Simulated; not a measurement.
# MoGe₂N₄ bilayer: how its atoms lie

MoGe₂N₄ bilayer; a = 2.997 Å in the plane. Cell and atoms were relaxed with PBE with D3(BJ) dispersion.

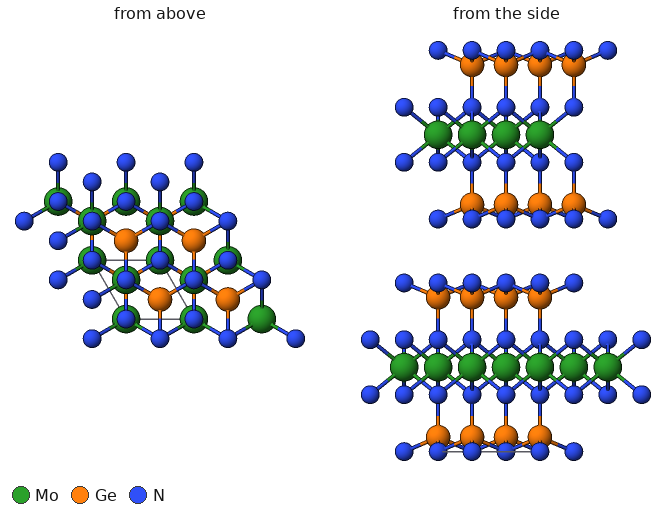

Two layers lie on one another. The gap between them, from the highest nuclei of one to the lowest of the next, measures 2.82 Å, and no bonds cross it. The closest atoms on its two sides are 3.31 Å apart. Around each Mo lie six N, at the corners of a trigonal prism, 2.11 Å away. Around each Ge lie four N, at the corners of a tetrahedron, 1.84–1.88 Å away. Seen from above, the lower neighbours of Mo hide right under the upper ones, as in any trigonal prism that stands upright.

The run (cell relaxation, PBE-D3(BJ), Ge2MoN4, 14 atoms, k-mesh 12×12×1, cutoff 420 eV) took 4.5 min on 4 threads of Arm Neoverse V2, shared host.
